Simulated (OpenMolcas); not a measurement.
Run report: SiNH$_{3}$ClO, spin-orbit calculation (part 1 of 3)

SiNH$_{3}$ClO, multiplicity 2, SMILES [NH][SiH](O)Cl, computed with CASSCF/ANO-XS-VDZ, DKH2 (OpenMolcas 26.06).

The geometry comes from this level: PBE0-D4/def2-TZVP.

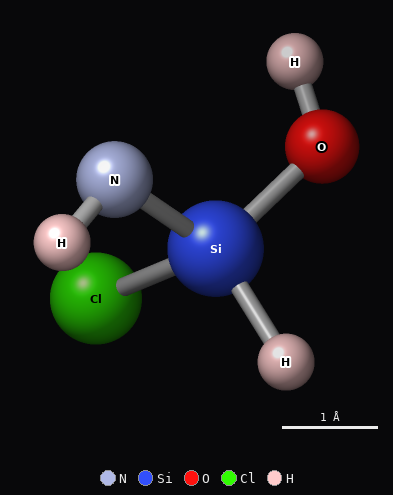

*The structure (ball-and-stick view, seen at a tilt).*

Bond lengths as drawn: Cl–Si 2.06 Å, H–N 1.02 Å, H–O 0.96 Å, H–Si 1.47 Å, N–Si 1.74 Å and O–Si 1.62 Å.

### Input
```
&gateway
  coord
  7
  bohr
  N     -0.58562613     2.10043059    -1.66125824
  Si    -0.13965076    -0.21599570     0.62436551
  O      2.76958261    -1.19109438     0.57598852
  Cl    -2.62671931    -3.01203447    -0.41762947
  H     -2.17601963     3.16963763    -1.42919987
  H     -0.65875853     0.52950126     3.25921065
  H      3.53303196    -1.50875734    -1.03783759
  basis = ANO-XS-VDZ
  group = NoSym
  ricd
  amfi
  angmom = 0.0 0.0 0.0

&seward
  relativistic = R02E00

&rasscf
  fileorb = $CurrDir/step2.RasOrb
  spin = 2
  nactel = 5 0 0
  inactive = 22
  ras2 = 5
  orblisting = Nothing
  orbappear = Compact
>>> COPY $Project.JobIph JOB001

&rasscf
  fileorb = $CurrDir/step2.RasOrb
  spin = 4
  nactel = 5 0 0
  inactive = 22
  ras2 = 5
  orblisting = Nothing
  orbappear = Compact
>>> COPY $Project.JobIph JOB002

&rassi
  nrofjobiphs = 2 all
  spinorbit
  socoupling = 1
```

Hardware: 1 thread of Intel Xeon (Granite Rapids), 64 GiB of memory available, shared host.

Command:
```bash
export MOLCAS_MEM=1860
pymolcas step6.input > step6.log
```

### Log
```
--- Start Module: gateway ---

                                              &GATEWAY

                       available to each process: 1.9 GB of memory, 1 thread

++    Symmetry information:
      ---------------------

                    Character Table for C1

                             E
                    a        1  x, y, xy, Rz, z, xz, Ry, yz, Rx, I
--

++    Basis set information:
      ----------------------

      Basis set label: N.ANO-XS...3S2P.

      Electronic valence basis set:
      ------------------
      Associated Effective Charge   7.000000 au
      Associated Actual Charge      7.000000 au
      Nuclear Model: Finite nucleus - Gaussian distribution
        Gaussian exponent, Xi/bohr**(-2):  6.28656E+08

      Shell  nPrim  nBasis  Cartesian Spherical Contaminant
         s       8       3        X
         p       4       2        X

      Basis set label: SI.ANO-XS...4S3P.

      Electronic valence basis set:
      ------------------
      Associated Effective Charge  14.000000 au
      Associated Actual Charge     14.000000 au
      Nuclear Model: Finite nucleus - Gaussian distribution
        Gaussian exponent, Xi/bohr**(-2):  4.34677E+08

      Shell  nPrim  nBasis  Cartesian Spherical Contaminant
         s      11       4        X
         p       7       3        X

      Basis set label: O.ANO-XS...3S2P.

      Electronic valence basis set:
      ------------------
      Associated Effective Charge   8.000000 au
      Associated Actual Charge      8.000000 au
      Nuclear Model: Finite nucleus - Gaussian distribution
        Gaussian exponent, Xi/bohr**(-2):  5.86314E+08

      Shell  nPrim  nBasis  Cartesian Spherical Contaminant
         s       8       3        X
         p       4       2        X

      Basis set label: CL.ANO-XS...4S3P.

      Electronic valence basis set:
      ------------------
      Associated Effective Charge  17.000000 au
      Associated Actual Charge     17.000000 au
      Nuclear Model: Finite nucleus - Gaussian distribution
        Gaussian exponent, Xi/bohr**(-2):  3.84638E+08

      Shell  nPrim  nBasis  Cartesian Spherical Contaminant
         s      11       4        X
         p       7       3        X

      Basis set label: H.ANO-XS...2S.

      Electronic valence basis set:
      ------------------
      Associated Effective Charge   1.000000 au
      Associated Actual Charge      1.000000 au
      Nuclear Model: Finite nucleus - Gaussian distribution
        Gaussian exponent, Xi/bohr**(-2):  2.12482E+09

      Shell  nPrim  nBasis  Cartesian Spherical Contaminant
         s       4       2        X
--

++    Molecular structure info:
      -------------------------

                    ************************************************
                    **** Cartesian Coordinates / bohr, angstrom ****
                    ************************************************

     Center  Label                x              y              z                     x              y              z
        1      N1              -0.585626       2.100431      -1.661258             -0.309900       1.111500      -0.879100
        2      SI2             -0.139651      -0.215996       0.624366             -0.073900      -0.114300       0.330400
        3      O3               2.769583      -1.191094       0.575989              1.465600      -0.630300       0.304800
        4      CL4             -2.626719      -3.012034      -0.417629             -1.390000      -1.593900      -0.221000
        5      H5              -2.176020       3.169638      -1.429200             -1.151500       1.677300      -0.756300
        6      H6              -0.658759       0.529501       3.259211             -0.348600       0.280200       1.724700
        7      H7               3.533032      -1.508757      -1.037838              1.869600      -0.798400      -0.549200

                    ***************************************
                    *    InterNuclear Distances / bohr    *
                    ***************************************

               1 N1            2 SI2           3 O3            4 CL4           5 H5            6 H6
    1 N1       0.000000
    2 SI2      3.284631        0.000000
    3 O3       5.205462        3.068680        0.000000
    4 CL4      5.643578        3.884469        5.781278        0.000000
    5 H5       1.930390        4.452689        6.891716        6.280086        0.000000
    6 H6       5.165673        2.787050        4.681202        5.471243        5.590491        0.000000
    7 H7       5.511645        4.233527        1.813339        6.370796        7.391469        6.339576

               7 H7
    7 H7       0.000000

                    *******************************************
                    *    InterNuclear Distances / angstrom    *
                    *******************************************

               1 N1            2 SI2           3 O3            4 CL4           5 H5            6 H6
    1 N1       0.000000
    2 SI2      1.738152        0.000000
    3 O3       2.754612        1.623875        0.000000
    4 CL4      2.986453        2.055572        3.059321        0.000000
    5 H5       1.021518        2.356262        3.646939        3.323278        0.000000
    6 H6       2.733557        1.474843        2.477185        2.895257        2.958361        0.000000
    7 H7       2.916637        2.240286        0.959578        3.371280        3.911397        3.354759

               7 H7
    7 H7       0.000000
--

            Nuclear Potential Energy            216.93306540 au

--- Stop Module: gateway /rc=_RC_ALL_IS_WELL_ ---

--- Start Module: seward ---

                                              &SEWARD

                       available to each process: 1.9 GB of memory, 1 thread

               SEWARD will generate:
                  Multipole Moment integrals up to order  2
                  Kinetic Energy integrals
                  Nuclear Attraction integrals (finite nuclei - Gaussian type)
                  One-Electron Hamiltonian integrals
                  Velocity integrals
                  Relativistic Douglas-Kroll-Hess integrals:
                    - Parametrization         : EXP
                    - DKH order of Hamiltonian: 2
                    - DKH order of Properties : 0
                         - multipole moment operators
                         - electric potential operators
                         - contact operators
                  Orbital angular momentum around (  0.0000   0.0000   0.0000 )
                  Velocity quadrupole around ( -0.6144  -1.0295  -0.1082 )
                  Atomic mean-field integrals
                  RI decomposed two-electron repulsion integrals stored Cholesky style
                   - acCD auxiliary basis
                   - CD Threshold:   1.00E-04

                   Integrals are discarded if absolute value <: 1.00E-14
                   Integral cutoff threshold is set to       <: 1.00E-16

            Nuclear Potential Energy            216.93306540 au

      Basis set specifications :
      Symmetry species         a
      Basis functions           50

--- Stop Module: seward /rc=_RC_ALL_IS_WELL_ ---

--- Start Module: rasscf ---

                                              &RASSCF

                       available to each process: 1.9 GB of memory, 1 thread

      Header of the ONEINT file:
      --------------------------

      OrdInt status: non-squared

      Cartesian coordinates in angstrom:
      -----------------------------------------------------
      No.  Label        X            Y            Z
      -----------------------------------------------------
       1   N1        -0.30990000   1.11150000  -0.87910000
       2   SI2       -0.07390000  -0.11430000   0.33040000
       3   O3         1.46560000  -0.63030000   0.30480000
       4   CL4       -1.39000000  -1.59390000  -0.22100000
       5   H5        -1.15150000   1.67730000  -0.75630000
       6   H6        -0.34860000   0.28020000   1.72470000
       7   H7         1.86960000  -0.79840000  -0.54920000
      -----------------------------------------------------
      Nuclear repulsion energy =  216.93306540

++    Wave function specifications:
      -----------------------------

      Number of closed shell electrons          44
      Number of electrons in active shells       5
      Max number of holes in RAS1 space          0
      Max nr of electrons in RAS3 space          0
      Number of inactive orbitals               22
      Number of active orbitals                  5
      Number of secondary orbitals              23
      Spin quantum number                      0.5
      State symmetry                             1
--

++    Orbital specifications:
      -----------------------

      Symmetry species                           1
                                                 a
      Frozen orbitals                            0
      Inactive orbitals                         22
      Active orbitals                            5
      RAS1 orbitals                              0
      RAS2 orbitals                              5
      RAS3 orbitals                              0
      Secondary orbitals                        23
      Deleted orbitals                           0
      Number of basis functions                 50
--

++    CI expansion specifications:
      ----------------------------

      Number of CSFs                            75
      Number of determinants                   100
      Number of root(s) required                 1
      Root chosen for geometry opt.              1
      CI root used                               1

      highest root included in the CI            1
      max. size of the explicit Hamiltonian     75
--

++    Optimization specifications:
      ----------------------------

      RASSCF algorithm: LK RI/DF
      Maximum number of macro iterations       200
      Maximum number of SX iterations          100
      Threshold for RASSCF energy            1.000E-08
      Threshold for max MO rotation          1.000E-01
      Threshold for max BLB element          1.000E-04
      Level shift parameter                  5.000E-01
      Make Quasi-Newton update
--

      The MO-coefficients are taken from the file:
      step2.RasOrb
      Title: RASSCF average (pseudo-natural) orbitals

      Total molecular charge    0.00

      ************************************************************************************************************************
      *                                            Wave function control section                                             *
      ************************************************************************************************************************

                                         RASSCF iterations: Energy and convergence statistics
                                         ----------------------------------------------------

          iter iter root      energy       change     param      element    value   shift minimum  type update hh:mm:ss
 Nr of preliminary CI iterations:   1
        1   1    4    1  -881.51906900    0.00E+00  -7.56E-06   24  36 1  3.88E-06   0.26   0.00    SX    NO    0:00:00
        2   1    4    1  -881.51906900   -1.76E-10  -4.90E-06   24  36 1  2.01E-06   0.26   0.00    SX    NO    0:00:00
        3   1    4    1  -881.51906900   -5.71E-11  -4.50E-06   16  25 1 -1.29E-06   0.26   0.00    SX    NO    0:00:00
        4   1    3    1  -881.51906900   -3.01E-11  -4.09E-06   16  25 1 -8.78E-07   0.26   0.00    SX    NO    0:00:00
      Convergence after  4 iterations
        5   1    3    1  -881.51906900   -1.40E-11  -4.09E-06   16  25 1 -5.99E-07   0.26   0.00    SX    NO    0:00:00

      ************************************************************************************************************************
                                                      Wave function printout:
                       occupation of active orbitals, and spin coupling of open shells (u,d: Spin up or down)
      ************************************************************************************************************************

      Note: transformation to natural orbitals
      has been made, which may change the order of the CSFs.

      printout of CI-coefficients larger than  0.05 for root  1
      energy=    -881.519069
      conf/sym  11111     Coeff  Weight
             1  22u00  -0.98994 0.97999
            33  20u02  -0.07715 0.00595
            38  02u20  -0.08923 0.00796

      Natural orbitals and occupation numbers for root  1
      sym 1:   1.977986   1.981731   1.000000   0.022082   0.018202
```

The OpenMolcas run behind this (7 atoms in its input) took 4.5 s on one thread of Intel Xeon 6975P-C (Granite Rapids). The machine was shared, so the time is rough.
